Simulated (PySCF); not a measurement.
# InI: the SCF solver's settings

Aim: find out which solver settings change the answer for InI.

The runs use PySCF 2.14.0; each script names its method and basis.

2 further runs of the same task are left out: 1 for a known fault of the program, 1 that didn't finish.

## 1. Where the work starts

InI: 2 atoms, charge 0, spin multiplicity 1.

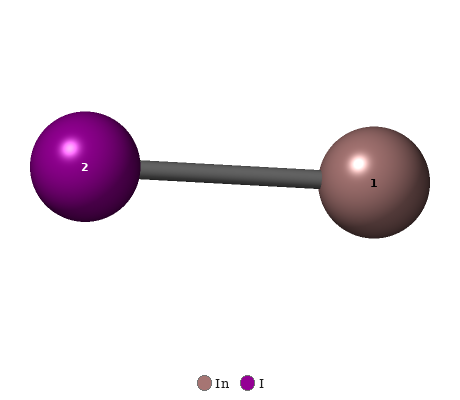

The starting geometry (indium brown, iodine purple); atoms are numbered from 1 in the order of the file.

## 2. The base run

Input file input.py:

```python
from pyscf import gto, scf, mp

mol = gto.M(
    atom='In 0 0 0; I 0 0 3.105',
    basis='crenbl',
    ecp={'In': 'crenbl', 'I': 'crenbl'},
    charge=0,
    spin=0,
    verbose=3,
)
mf = scf.RHF(mol)
mf.kernel()
mp.MP2(mf).kernel()
mf.dip_moment()
print('orbital energies (hartree):', mf.mo_energy[..., max(0, mol.nelec[1]-3):mol.nelec[0]+3].round(4))
```

Started as:

```
python input.py
```

The log of this run is left out.

In short: E(SCF) = -166.174865 Eh, E(MP2) − E(SCF) = -0.42879 Eh, μ = 6.55 D (of the SCF density).

The bond length is a typed value, not an optimised one.

## 3. DIIS space 2

Variant 1 changes DIIS space: default → 2.

Changes to input.py since step 2:

```diff
@@ -11,2 +11,3 @@
 mf = scf.RHF(mol)
+mf.diis_space = 2
 mf.kernel()
```

Started as:

```
python input.py
```

Standard output:

```text
converged SCF energy = -166.174865361984
E(RMP2) = -166.603658257242  E_corr = -0.428792895257871
E(SCS-RMP2) = -166.576673534584  E_corr = -0.401808172599961
Dipole moment(X, Y, Z, Debye): -0.00000, -0.00000, -6.55198
orbital energies (hartree): [-0.3259 -0.3259 -0.3172 -0.0032 -0.0032  0.0492]
```

It took 1.4 s on 1 thread, shared host.

Result: E(SCF) = -166.174865 Eh (no change), E(MP2) − E(SCF) = -0.42879 Eh, μ = 6.55 D (of the SCF density).

## 4. DIIS space 20

Variant 2 changes DIIS space: default → 20.

Changes to input.py since step 2:

```diff
@@ -11,2 +11,3 @@
 mf = scf.RHF(mol)
+mf.diis_space = 20
 mf.kernel()
```

Started as:

```
python input.py
```

Standard output:

```text
converged SCF energy = -166.174865362038
E(RMP2) = -166.603658156125  E_corr = -0.428792794086374
E(SCS-RMP2) = -166.576673455365  E_corr = -0.40180809332676
Dipole moment(X, Y, Z, Debye):  0.00000,  0.00000, -6.55188
orbital energies (hartree): [-0.3259 -0.3259 -0.3172 -0.0032 -0.0032  0.0492]
```

Wall time 1.3 s (1 thread, shared host).

Outcome: E(SCF) = -166.174865 Eh (no change), E(MP2) − E(SCF) = -0.42879 Eh, μ = 6.55 D (of the SCF density).

## 5. Level shift 0.1 hartree

Variant 3 changes level shift: none → 0.1 hartree.

Changes to input.py since step 2:

```diff
@@ -11,2 +11,3 @@
 mf = scf.RHF(mol)
+mf.level_shift = 0.1
 mf.kernel()
```

Started as:

```
python input.py
```

Standard output:

```text
converged SCF energy = -166.17486536204
E(RMP2) = -166.603658132318  E_corr = -0.428792770278217
E(SCS-RMP2) = -166.576673432997  E_corr = -0.401808070956813
Dipole moment(X, Y, Z, Debye):  0.00000,  0.00000, -6.55189
orbital energies (hartree): [-0.3259 -0.3259 -0.3172 -0.0032 -0.0032  0.0492]
```

Run time: 1.3 s. Hardware: 1 thread, shared host.

Outcome: E(SCF) = -166.174865 Eh (no change), E(MP2) − E(SCF) = -0.42879 Eh, μ = 6.55 D (of the SCF density).

## 6. Side by side

| run | E(SCF) (hartree) | from base (eV) | SCF dipole (D) | after the SCF |
| --- | --- | --- | --- | --- |
| base | -166.174865 | 0 | 6.55 | MP2 correlation -11.668 eV |
| DIIS space 2 | -166.174865 | 0.0000 | 6.55 | MP2 correlation -11.668 eV |
| DIIS space 20 | -166.174865 | 0.0000 | 6.55 | MP2 correlation -11.668 eV |
| level shift 0.1 hartree | -166.174865 | 0.0000 | 6.55 | MP2 correlation -11.668 eV |

Wall time on 1 thread, shared host, start-up included: base 1.4 s; DIIS space 2 1.4 s; DIIS space 20 1.3 s; level shift 0.1 hartree 1.3 s.

In words: No change of the SCF energy comes from DIIS space 2 or DIIS space 20 or level shift 0.1 hartree.
